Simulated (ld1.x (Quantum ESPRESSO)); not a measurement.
**Terbium: generating and testing an ultrasoft potential**

Task: generate the file, and judge it by its errors in other configurations, its logarithmic derivatives, its ghosts and its cutoff.

Method: ld1.x (Quantum ESPRESSO) 7.5, PBE, scalar-relativistic.

## (1) The atom and the settings

The settings as typed:

```json
{
  "element": "terbium (Tb, Z = 65)",
  "type": "ultrasoft",
  "frozen core": "[Kr] 4d10",
  "valence charge": "19",
  "reference configuration": "4f9 5s2 5p6 5d1 6s1 6p0",
  "partial waves": "5s (bound): rcut 1.85, rcutus 2.45 bohr; 6s (bound): rcut 1.85, rcutus 2.45 bohr; 5p (bound): rcut 2.45, rcutus 2.85 bohr; 6p (bound, empty): rcut 2.45, rcutus 2.85 bohr; 5d (bound): rcut 3.60, rcutus 4.15 bohr; 5d channel at 0.7 Ry: rcut 3.60, rcutus 4.15 bohr; 4f (bound): rcut 1.50, rcutus 1.60 bohr; 4f channel at 3.7 Ry: rcut 1.50, rcutus 1.60 bohr",
  "local potential": "all-electron potential smoothed inside 3.55 bohr (lloc = -2)",
  "core correction": "Bessel-smoothed model core inside 1.12 bohr",
  "augmentation charge": "PSQ, radius 1.20 bohr"
}
```

The nodes and maxima of the atom's own shells, from an earlier all-electron run, set the scale for the radii.

All-electron outer shells of the reference configuration (PBE, scalar-relativistic, ld1.x):

```
shell  level (eV)  outermost node (bohr)  outermost maximum (bohr)
   4p     -279.62                   0.28                      0.53
   4d     -146.16                   0.26                      0.55
   5s      -46.62                   0.64                      1.18
   5p      -24.03                   0.69                      1.35
   6s       -3.47                   1.61                      3.58
   4f       -2.25                      –                      0.56
   6p       -1.12                   1.97                      5.08
   5d       -0.94                   0.78                      2.20
```

## (2) The generation run

Input file Tb.in:

```
 &input
   title='Tb', zed=65., rel=1, dft='PBE', iswitch=3,
   config='[Xe] 4f9 5d1 6s1 6p0',
   nld=4, rlderiv=4.50, eminld=-5.0, emaxld=5.0, deld=0.02
 /
 &inputp
   pseudotype=3, tm=.true., lloc=-2, rcloc=3.55,
   nlcc=.true., new_core_ps=.true., rcore=1.12,
   which_augfun='PSQ', rmatch_augfun=1.20,
   file_pseudopw='Tb.UPF', file_wfcaegen='ae.wfc', file_wfcncgen='nc.wfc', file_beta='beta', file_chi='chi', file_wfcusgen='us.wfc'
 /
8
5S  1  0   2.00   0.00  1.85  2.45  0.0
6S  2  0   1.00   0.00  1.85  2.45  0.0
5P  2  1   6.00   0.00  2.45  2.85  0.0
6P  3  1   0.00   0.00  2.45  2.85  0.0
5D  3  2   1.00   0.00  3.60  4.15  0.0
5D  3  2   0.00   0.70  3.60  4.15  0.0
4F  4  3   9.00   0.00  1.50  1.60  0.0
4F  4  3   0.00   3.70  1.50  1.60  0.0
 &test
   configts(1)='4f9 5s2 5p6 5d1 6s1 6p0'
 /
```

Started as:

```bash
$ ld1.x < Tb.in > Tb.out
```

The output, Tb.out (without the banner and most projector matrices):

```text
     Program LD1 v.7.5
     --------------------------- All-electron run ----------------------------

     Tb
     scalar relativistic calculation

     atomic number is 65.00
     dft =PBE   lsd =0 sic =0 latt =0  beta=0.20 tr2=1.0E-14
     Exchange-correlation= PBE
                           (   1   4   3   4   0   0   0)
     mesh =1263 r(mesh) =  99.54529 a.u. xmin = -7.00 dx = 0.01250
     1 Ry =  13.60569312 eV, c = 137.03599908

     n l     nl                  e(Ry)          e(Ha)          e(eV)
     1 0     1S 1( 2.00)     -3811.7542     -1905.8771    -51861.5585
     2 0     2S 1( 2.00)      -631.8159      -315.9079     -8596.2930
     2 1     2P 1( 6.00)      -561.3735      -280.6868     -7637.8762
     3 0     3S 1( 2.00)      -140.0924       -70.0462     -1906.0545
     3 1     3P 1( 6.00)      -118.3725       -59.1862     -1610.5398
     4 0     4S 1( 2.00)       -27.7015       -13.8507      -376.8981
     4 1     4P 1( 6.00)       -20.5518       -10.2759      -279.6216
     3 2     3D 1(10.00)       -90.0911       -45.0455     -1225.7515
     5 0     5S 1( 2.00)        -3.4262        -1.7131       -46.6161
     5 1     5P 1( 6.00)        -1.7662        -0.8831       -24.0301
     4 2     4D 1(10.00)       -10.7425        -5.3712      -146.1591
     4 3     4F 1( 9.00)        -0.1652        -0.0826        -2.2471
     5 2     5D 1( 1.00)        -0.0694        -0.0347        -0.9441
     6 0     6S 1( 1.00)        -0.2551        -0.1275        -3.4707
     6 1     6P 1( 0.00)        -0.0823        -0.0411        -1.1193

     final scf error:  3.9E-15 reached in  34 iterations

     Etot =  -23417.708250 Ry,  -11708.854125 Ha, -318614.152090 eV

     Ekin =   25206.734843 Ry,   12603.367421 Ha,  342955.098900 eV
     Encl =  -57235.470283 Ry,  -28617.735142 Ha, -778728.244426 eV
     Eh   =    9122.838656 Ry,    4561.419328 Ha,  124122.543164 eV
     Exc  =    -511.811465 Ry,    -255.905732 Ha,   -6963.549728 eV

     normalization and overlap integrals

     s(1S/1S) =  1.000000  <r> =   0.0215  <r2> =    0.0006  r(max) =   0.0136
     s(2S/2S) =  1.000000  <r> =   0.0915  <r2> =    0.0099  r(max) =   0.0772
     s(2P/2P) =  1.000000  <r> =   0.0809  <r2> =    0.0080  r(max) =   0.0632
     s(3S/3S) =  1.000000  <r> =   0.2393  <r2> =    0.0655  r(max) =   0.2205
     s(3P/3P) =  1.000000  <r> =   0.2381  <r2> =    0.0657  r(max) =   0.2150
     s(4S/4S) =  1.000000  <r> =   0.5414  <r2> =    0.3308  r(max) =   0.5031
     s(4P/4P) =  1.000000  <r> =   0.5736  <r2> =    0.3742  r(max) =   0.5289
     s(3D/3D) =  1.000000  <r> =   0.2165  <r2> =    0.0551  r(max) =   0.1761
     s(5S/5S) =  1.000000  <r> =   1.3284  <r2> =    1.9889  r(max) =   1.1772
     s(5P/5P) =  1.000000  <r> =   1.5794  <r2> =    2.8477  r(max) =   1.3507
     s(4D/4D) =  1.000000  <r> =   0.6236  <r2> =    0.4515  r(max) =   0.5491
     s(4F/4F) =  1.000002  <r> =   0.9163  <r2> =    1.1961  r(max) =   0.5561
     s(5D/5D) =  1.000000  <r> =   3.8830  <r2> =   20.0722  r(max) =   2.1992
     s(6S/6S) =  1.000000  <r> =   4.2804  <r2> =   20.9755  r(max) =   3.5809
     s(6P/6P) =  1.000000  <r> =   6.3561  <r2> =   46.9970  r(max) =   5.0815

     ------------------------ End of All-electron run ------------------------

     --------------------- Generating US pseudopotential ---------------------

      Generating local potential from pseudized AE potential:
      Matching radius rcloc =   3.5500
      Enforcing V''(0)=0 (lloc=-2)

      Local pseudo, rcloc= 3.581 Estimated cut-off energy=     2.58 Ry

      Computing core charge for nlcc:

       r > 1.13 : true rho core
      Core charge pseudized with two Bessel functions
      Integrated core pseudo-charge :  11.83
      Wfc-us  5S rcutus= 2.461  Estimated cut-off energy=     9.41 Ry
      Wfc-us  6S rcutus= 2.461  Estimated cut-off energy=    19.16 Ry
      Wfc-us  5P rcutus= 2.859  Estimated cut-off energy=    10.64 Ry
      Wfc-us  6P rcutus= 2.859  Estimated cut-off energy=    19.95 Ry
      Wfc-us  5D rcutus= 4.160  Estimated cut-off energy=     6.59 Ry
      Wfc-us  5D rcutus= 4.160  Estimated cut-off energy=     5.81 Ry
      Wfc-us  4F rcutus= 1.609  Estimated cut-off energy=    61.63 Ry
      Wfc-us  4F rcutus= 1.609  Estimated cut-off energy=    55.62 Ry

     Q pseudized with Bessel functions
     Expected ecutrho=     425.0844 due to l1=  2   l2=  3

     ------------------- End of pseudopotential generation -------------------

     [... the all-electron block is printed once more ...]


     Computing logarithmic derivative in   4.51264
     Computing logarithmic derivative in   4.51264
     Computing the partial wave expansion
     R is outside the sphere for l=    0 j= 0.00
     R is outside the sphere for l=    0 j= 0.00
     R is outside the sphere for l=    1 j= 0.00
     R is outside the sphere for l=    1 j= 0.00
     R is outside the sphere for l=    2 j= 0.00
     R is outside the sphere for l=    2 j= 0.00
     R is outside the sphere for l=    3 j= 0.00
     R is outside the sphere for l=    3 j= 0.00

     ---------------------- Testing the pseudopotential ----------------------

     Tb
     scalar relativistic calculation

     atomic number is 65.00   valence charge is 19.00
     dft =PBE   lsd =0 sic =0 latt =0  beta=0.20 tr2=1.0E-14
     mesh =1263 r(mesh) =  99.54529 xmin = -7.00 dx = 0.01250

     n l     nl             e AE (Ry)        e PS (Ry)    De AE-PS (Ry)
     4 3     4F   1( 9.00)       -0.16516       -0.16515       -0.00001
     1 0     5S   1( 2.00)       -3.42622       -3.42621       -0.00001
     2 1     5P   1( 6.00)       -1.76618       -1.76617       -0.00001
     3 2     5D   1( 1.00)       -0.06939       -0.06939       -0.00000
     2 0     6S   1( 1.00)       -0.25509       -0.25509       -0.00000
     3 1     6P   1( 0.00)       -0.08227       -0.08227       -0.00000

     eps = 9.7E-15  iter = 14

     Etot =  -23417.708250 Ry,  -11708.854125 Ha, -318614.152090 eV
     Etotps =  -285.795783 Ry,    -142.897892 Ha,   -3888.449720 eV

     Ekin =      42.322723 Ry,      21.161361 Ha,     575.829976 eV
     Encl =    -465.265884 Ry,    -232.632942 Ha,   -6330.264839 eV
     Ehrt =     242.390333 Ry,     121.195166 Ha,    3297.888483 eV
     Ecxc =     -65.343863 Ry,     -32.671931 Ha,    -889.048544 eV
     (Ecc =     -29.080459 Ry,     -14.540229 Ha,    -395.659799 eV)
     Epseu=     -39.899092 Ry,     -19.949546 Ha,    -542.854797 eV

     ---------------------- End of pseudopotential test ----------------------
```

Wall time 2.6 s (1 thread of Neoverse-V1, shared host). This counts the later configuration tests of the new file too.

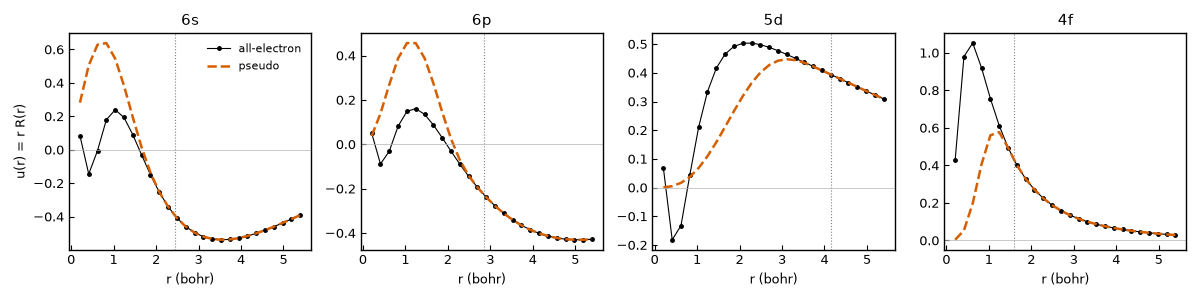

All-electron and pseudo partial waves (6s, 6p, 5d, 4f), with the matching radii dotted. The curves join 26 sampled radii, too few to resolve the innermost nodes.

## (3) Configuration tests

Input file Tb.test.in:

```
 &input
   title='Tb', zed=65., rel=1, dft='PBE', iswitch=2,
   config='[Xe] 4f9 5d1 6s1 6p0'
 /
 &test
   file_pseudo='Tb.UPF', nconf=8,
   configts(1)='4f9 5s2 5p6 5d1 6s1 6p0',
   configts(2)='4f9 5s2 5p6 5d0 6s2 6p0',
   configts(3)='4f9 5s2 5p6 5d0 6s1 6p0',
   configts(4)='4f9 5s2 5p6 5d0 6s0 6p0',
   configts(5)='4f9 5s2 5p6 5d0 6s1 6p1',
   configts(6)='4f9 5s2 5p6 5d0 6s1.5 6p0',
   configts(7)='4f8 5s2 5p6 5d0 6s0 6p0',
   configts(8)='4f7 5s2 5p6 5d0 6s0 6p0'
 /
```

Started as:

```bash
$ ld1.x < Tb.test.in > Tb.test.out
```

Tb.test.out, the pseudopotential blocks, each with the warnings that came before it, cut to the lines that bear on the results:

```text
     ---------------------- Testing the pseudopotential ----------------------

     Tb
     scalar relativistic calculation

     atomic number is 65.00   valence charge is 19.00
     dft =PBE   lsd =0 sic =0 latt =0  beta=0.20 tr2=1.0E-14
     mesh =1263 r(mesh) =  99.54529 xmin = -7.00 dx = 0.01250

     n l     nl             e AE (Ry)        e PS (Ry)    De AE-PS (Ry)
     4 3     4F   1( 9.00)       -0.16516       -0.16515       -0.00001
     1 0     5S   1( 2.00)       -3.42622       -3.42621       -0.00001
     2 1     5P   1( 6.00)       -1.76618       -1.76617       -0.00001
     3 2     5D   1( 1.00)       -0.06939       -0.06939       -0.00000
     2 0     6S   1( 1.00)       -0.25509       -0.25509       -0.00000
     3 1     6P   1( 0.00)       -0.08227       -0.08227       -0.00000

     eps = 9.1E-15  iter = 14

     Etot =  -23417.708250 Ry,  -11708.854125 Ha, -318614.152090 eV
     Etotps =  -285.795783 Ry,    -142.897892 Ha,   -3888.449720 eV

     Ekin =      42.322723 Ry,      21.161361 Ha,     575.829976 eV
     Encl =    -465.265884 Ry,    -232.632942 Ha,   -6330.264839 eV
     Ehrt =     242.390333 Ry,     121.195166 Ha,    3297.888483 eV
     Ecxc =     -65.343863 Ry,     -32.671931 Ha,    -889.048544 eV
     (Ecc =     -29.080459 Ry,     -14.540229 Ha,    -395.659799 eV)
     Epseu=     -39.899092 Ry,     -19.949546 Ha,    -542.854797 eV

     ---------------------- End of pseudopotential test ----------------------

     Warning: convergence not achieved
     Warning: n=1, l=0 expected 0 nodes, found 1
     Warning: n=4, l=3 expected 0 nodes, found 1
     ---------------------- Testing the pseudopotential ----------------------

     Tb
     [...]
     n l     nl             e AE (Ry)        e PS (Ry)    De AE-PS (Ry)
     4 3     4F   1( 9.00)       -0.22265       -0.23200        0.00935  !
     1 0     5S   1( 2.00)       -3.48997       -3.46516       -0.02480  !
     2 1     5P   1( 6.00)       -1.82491       -1.81510       -0.00981  !
     3 2     5D   1( 0.00)       -0.09556       -0.11342        0.01786  !
     2 0     6S   1( 2.00)       -0.27228       -0.27179       -0.00049
     3 1     6P   1( 0.00)       -0.08613       -0.08602       -0.00011

     eps = 7.0E+00  iter =201

     Etot =  -23417.890058 Ry,  -11708.945029 Ha, -318616.625721 eV
     Etotps =  -240.474781 Ry,    -120.237391 Ha,   -3271.826075 eV
     dEtot_ae =      -0.181809 Ry
     dEtot_ps =      45.321002 Ry,   Delta E=     -45.502811 Ry

     [...]
     ---------------------- End of pseudopotential test ----------------------
```

7 tests gave no usable energy difference (4f9 5s2 5p6 5d0 6s2 6p0; 4f9 5s2 5p6 5d0 6s1 6p0; 4f9 5s2 5p6 5d0 6s0 6p0; 4f9 5s2 5p6 5d0 6s1 6p1; others); the test run stopped with "negative rho".

## (4) Logarithmic derivatives

Taken from the files of the generation run. The phase is arctan(r·u′/u) with u = r·R, unwrapped, with energies in Ry. A pole is an energy at which the radial function vanishes at the test radius. The pseudo phase is shifted by a multiple of π to meet the all-electron one at the reference energy. Levels narrower than the energy grid can be missing from the poles. The last column is the largest difference on the grid between −1 and +1 Ry.

```tsv
channel	radius (bohr)	reference (Ry)	poles AE	poles PS	window around the reference with phases within 0.05 rad (Ry)	largest difference near zero (rad)
s	4.51	-0.26	-3.43, 0.22, 2.98	-3.43, 0.22, 3.03	below 1.3	0.006
p	4.51	-0.08	-1.77, 0.81, 3.78	-1.77, 0.81, 3.87	below 1.9	0.001
d	4.51	-0.07	0.11, 1.98	0.11, 2.17	below 2.4	0.017
f	4.51	-0.17	-0.17, 1.53, 3.89	-0.17, 1.61, 3.89	below 0.5	0.185
```

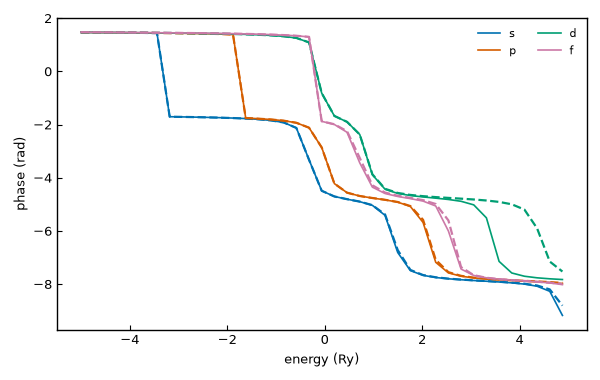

All-electron (solid) and pseudo (dashed) phases against energy.

## (5) Plane-wave convergence, by spherical Bessel functions

This step uses the generator's waves and projectors in a separate script. Basis: spherical Bessel functions vanishing at 20 bohr, q² up to the cutoff; potential fixed at the reference.

All-electron valence levels (Ry): 5s -3.4262, 6s -0.2551, 5p -1.7662, 6p -0.0823, 5d -0.0694, 4f -0.1652. The lowest levels of each channel (Ry) by cutoff; the last column sums, over occupied levels, occupation times the distance from the level at 400 Ry. A positive value at high cutoff is not a bound level.

```csv
cutoff (Ry),s #1,s #2,p #1,p #2,d #1,f #1,Σ f·Δε (mRy)
8,-3.4236,-0.2204,-1.7629,-0.0642,-0.0693,0.0803,2269.2
15,-3.4259,-0.2536,-1.7660,-0.0813,-0.0694,0.0803,2212.4
21,-3.4262,-0.2549,-1.7662,-0.0819,-0.0694,0.0803,2209.8
35,-3.4262,-0.2551,-1.7662,-0.0821,-0.0694,-0.0962,620.6
45,-3.4262,-0.2551,-1.7662,-0.0822,-0.0694,-0.1592,54.1
55,-3.4262,-0.2551,-1.7662,-0.0822,-0.0694,-0.1642,8.9
60,-3.4262,-0.2551,-1.7662,-0.0822,-0.0694,-0.1642,8.5
80,-3.4262,-0.2551,-1.7662,-0.0822,-0.0694,-0.1650,1.7
90,-3.4262,-0.2551,-1.7662,-0.0822,-0.0694,-0.1651,0.9
110,-3.4262,-0.2551,-1.7662,-0.0822,-0.0694,-0.1651,0.5
400,-3.4262,-0.2551,-1.7662,-0.0822,-0.0694,-0.1652,0.0
```

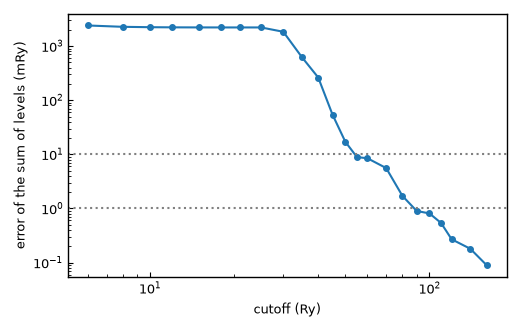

Occupation-weighted error of the valence levels against the cutoff; the dotted lines mark 10 and 1 mRy.

The sum stays within 10 mRy from 55 Ry and within 1 mRy from 90 Ry. The sum leaves out empty levels, which can need more. Ghost test: no level below the all-electron spectrum of its channel (s, p, d, f tested).

## (6) Results

| quantity | value |
| --- | --- |
| cutoffs for 10 and 1 mRy, occupied levels | 55 Ry and 90 Ry |
| bound ghosts | none found |
| configuration tests | no usable energy difference |
| largest phase difference near zero energy, channels read | 0.185 rad |
| lowest eigenvalue of the overlap (Bessel basis) | 0.074 (p) |
| density cutoff estimated by the generator | 425 Ry |

What this shows: The test run broke off, so later configurations gave nothing; no test gave an energy difference. The potential is of middling hardness: the looser tolerance needs 55 Ry. The slowest occupied level is 4f: taken alone it needs 55 Ry to come within 1 mRy, against 18 Ry for 6s. No bound ghost shows below the valence levels. Of the channels read, f scatters worst near zero energy, by up to 0.19 rad.
